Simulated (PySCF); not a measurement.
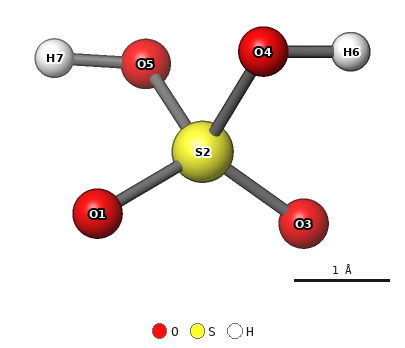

**Figure 1.** The structure (ball-and-stick view, seen at a tilt; atoms are numbered from 1 in the order of the input).

# NMR shielding calculation of H2SO4

The run: NMR shielding calculation of H2SO4. Method and program: GIAO B3LYP/pcSseg-1 NMR shielding, non-relativistic, gas phase (PySCF 2.14.0).

The geometry comes from this level: GFN2-xTB, MD frame at 11700 fs, 150 K. Figures and captions count atoms from 1; the log counts them from 0 in places.

### The input
```
{"job": {"kind": "nmr", "xc": "B3LYP", "basis": "pcSseg-1", "pop": false}, "charge": 0, "multiplicity": 1}
O     -2.869159    -3.851995     0.804261
S     -2.255628    -4.237935    -0.418451
O     -1.015427    -4.899109    -0.408078
O     -2.090770    -2.944228    -1.365260
O     -3.312382    -5.057750    -1.176074
H     -1.304868    -3.163470    -1.862798
H     -4.177726    -4.975113    -0.746283
```

The first line tells a small driver script what to run in PySCF; the rest is the geometry in Å.

Launch command:
```bash
OMP_NUM_THREADS=1 python <driver script> task.json out
```

### Log
```
coarse grid: 7208 points
cycle   1  E = -699.7711525764  dE =  1.880e+00  |g| = 1.406e+00  |ddm| = 2.860e+00
cycle   2  E = -699.1985431698  dE =  5.726e-01  |g| = 2.311e+00  |ddm| = 2.324e+00
cycle   3  E = -700.0877772056  dE = -8.892e-01  |g| = 2.936e-01  |ddm| = 1.608e+00
cycle   4  E = -700.1013239671  dE = -1.355e-02  |g| = 1.011e-01  |ddm| = 2.293e-01
cycle   5  E = -700.1029139737  dE = -1.590e-03  |g| = 2.201e-02  |ddm| = 6.162e-02
cycle   6  E = -700.1030050581  dE = -9.108e-05  |g| = 4.818e-03  |ddm| = 1.926e-02
cycle   7  E = -700.1030080996  dE = -3.042e-06  |g| = 2.371e-03  |ddm| = 3.731e-03
final grid: 67328 points
cycle   8  E = -700.1777708803  dE = -1.441e-05  |g| = 5.688e-03  |ddm| = 1.006e-02
cycle   9  E = -700.1777596477  dE =  1.123e-05  |g| = 9.911e-03  |ddm| = 8.936e-03
cycle  10  E = -700.1777761095  dE = -1.646e-05  |g| = 6.250e-04  |ddm| = 5.902e-03
cycle  11  E = -700.1777761599  dE = -5.044e-08  |g| = 3.180e-04  |ddm| = 5.233e-04
cycle  12  E = -700.1777761766  dE = -1.668e-08  |g| = 5.992e-05  |ddm| = 1.980e-04
cycle  13  E = -700.1777761771  dE = -5.311e-10  |g| = 2.042e-05  |ddm| = 4.120e-05
```

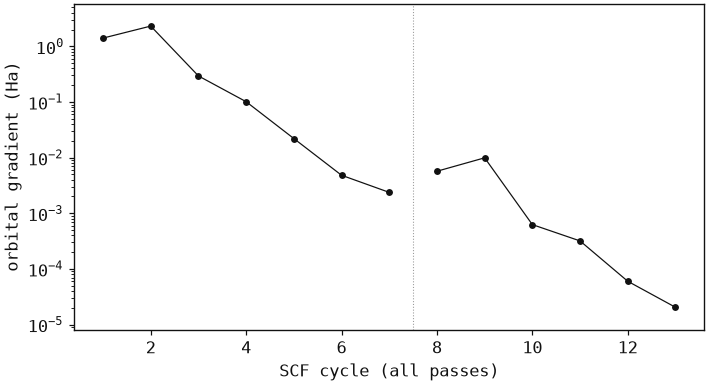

**Figure 2.** Convergence of the self-consistent field: orbital gradient against the SCF cycle. The dotted line marks the change from a coarse to the final integration grid. The first 7 cycles use a coarse grid, the final grid takes over at cycle 8, and the field converges after 13 cycles in all.

```
converged SCF energy = -700.1777761771

GIAO shielding tensors (ppm)
atom      isotropic    diamagn.    paramagn.     s11        s22        s33       span
  0 O      116.987     401.130    -284.144     69.099    119.665    162.196     93.096
  1 S      187.041    1051.130    -864.088     46.096    142.468    372.560    326.464
  2 O      119.953     399.874    -279.921     69.081    124.158    166.620     97.539
  3 O      121.009     404.293    -283.284     17.206     60.940    284.881    267.675
  4 O      144.843     376.362    -231.519     67.381     88.181    278.967    211.586
  5 H       27.032      38.795     -11.763     21.344     24.476     35.276     13.932
  6 H       26.063      21.951       4.113     20.116     22.586     35.487     15.371
```

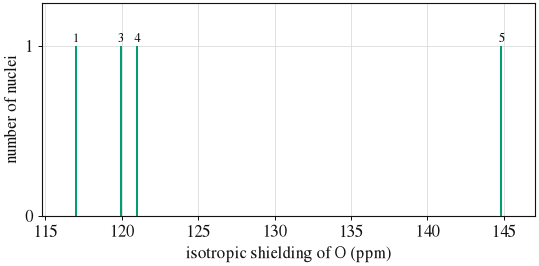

**Figure 3.** Isotropic shieldings of the oxygen nuclei in this fixed geometry, labelled by atom number; shielding grows to the right, so chemical shift grows to the left. The least shielded is O1 (117.0 ppm), the most shielded O5 (144.8 ppm).

### Results in brief

| quantity | value |
| --- | --- |
| outcome | converged |
| total energy | −700.177776 hartree |
| HOMO | −9.14 eV |
| LUMO | −0.17 eV |
| dipole moment | 2.72 D |
| isotropic shielding, O | 117.0 to 144.8 ppm |
| isotropic shielding, S | 187.0 ppm |
| isotropic shielding, H | 26.1 to 27.0 ppm |
| hardware | 1 CPU thread, shared host |
| wall time | 4 s |
| peak memory | 0.47 GiB |

Hardware used: one thread of Intel Xeon Platinum 8581C. The machine was shared with other jobs.
